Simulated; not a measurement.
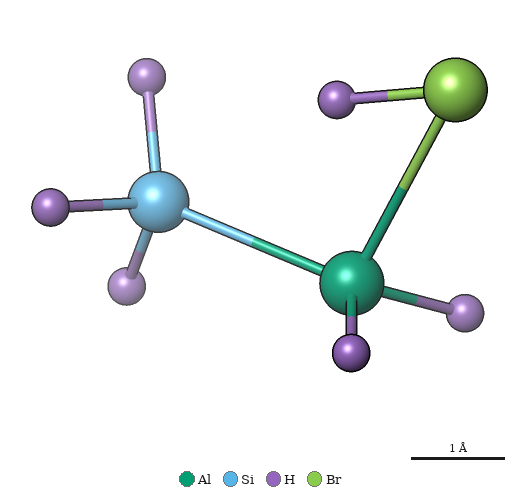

AlSiH$_{6}$Br, before the constrained relaxation. Style: ball-and-stick. Shown at a tilt.

The reaction that was planned forms Al1–Br6, Si2–H5 and breaks Al1–Si2, H5–Br6 (atoms numbered from 1 in input order).

Theory: RKS PBE0-D4/def2-SVP.

The input:
```yaml
crystal:
  periodic: [false, false, false]
  atoms:
    - {symbol: Al, position_ang: [-1.019600, -0.061800, -0.636000]}
    - {symbol: Si, position_ang: [1.359700, -0.271200, -0.017700]}
    - {symbol: H, position_ang: [-1.966200, -1.307600, -0.608300]}
    - {symbol: H, position_ang: [-1.501500, 1.106200, -1.560800]}
    - {symbol: H, position_ang: [-0.689700, 0.635700, 1.227400]}
    - {symbol: Br, position_ang: [-2.093500, 0.992300, 1.464800]}
    - {symbol: H, position_ang: [1.877600, -1.401800, -0.819200]}
    - {symbol: H, position_ang: [1.829700, -0.571200, 1.358200]}
    - {symbol: H, position_ang: [2.203500, 0.879500, -0.408400]}
basis:
  gaussian: {orbitals: def2-SVP}
hamiltonian: {xc: pbe0, dispersion: d4}
relax: {f_tol: 0.04, max_steps: 150, escape_saddle: false, constraints: [{distance: [0, 5]}, {distance: [1, 4]}, {distance: [0, 1]}, {distance: [4, 5]}]}
```

Launched with:
```bash
dft run in.yaml --threads 4 --pin off --events-out ev --progress --plain --max-ram 9574MiB
```

What does the optimiser find from here?

Answer. Over 9 geometry steps the energy falls by 0.433 eV. Largest force component left free by the constraints: 0.51 eV/Å at the start, 0.012 eV/Å at the end. The atom that moves furthest after the best rigid fit is H5 (0.75 Å). By element the largest moves are H 0.75 Å, Br 0.53 Å, Al 0.25 Å, Si 0.21 Å. Near-neighbour distances that change, for instance: Si2–H8 1.485 → 1.535 Å, Al1–H3 1.565 → 1.593 Å, Al1–H4 1.566 → 1.592 Å, Si2–H7 1.479 → 1.498 Å. Among the angles between lasting bonds that change: Al1–Br6–H5 51.1° → 84.2°, Al1–Si2–H8 123.7° → 103.5°, Si2–Al1–Br6 103.4° → 87.1°.

The structure at the end:

```xyz
9

Al   -1.1307   -0.0716   -0.8557
Si    1.2362   -0.2645   -0.1868
H    -2.0204   -1.3888   -0.7460
H    -1.5757    1.1384   -1.7897
H    -0.2351    0.4431    1.7898
Br   -1.5676    0.9684    1.4692
H     2.0613   -1.4443   -0.6016
H     1.1699   -0.3468    1.3441
H     2.0622    0.9662   -0.4233
```

The end point in the same view:

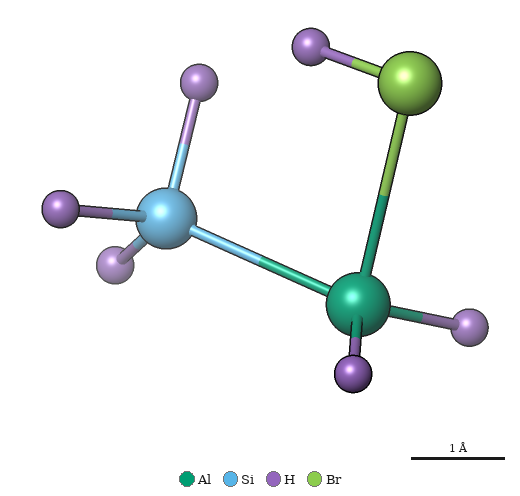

The PBE0-D4/def2-SVP run behind this (9 atoms in its input) took 18 s of wall time on 4 threads of Arm Neoverse V1. The host was shared, so the time is rough. The program was a development build.
